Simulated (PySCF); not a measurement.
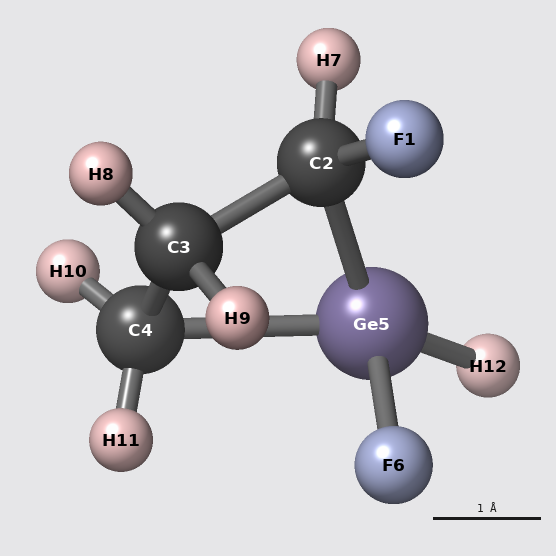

The atoms are numbered. Geometry: a frame of a GFN2-xTB molecular-dynamics simulation, not a minimum.

List the bonds and their lengths.

| bond | length (Å) |
| --- | --- |
| F1–C2 | 1.348 |
| C2–C3 | 1.598 |
| C2–Ge5 | 2.057 |
| C2–H7 | 1.120 |
| C3–C4 | 1.491 |
| C3–H8 | 1.050 |
| C3–H9 | 1.194 |
| C4–Ge5 | 2.224 |
| C4–H10 | 1.075 |
| C4–H11 | 1.083 |
| Ge5–F6 | 1.861 |
| Ge5–H12 | 1.650 |

Time and hardware: the PBE0/pcSseg-1 NMR shielding run behind this (12 atoms in its input) took 44 s (wall time) on one thread (processor not recorded).
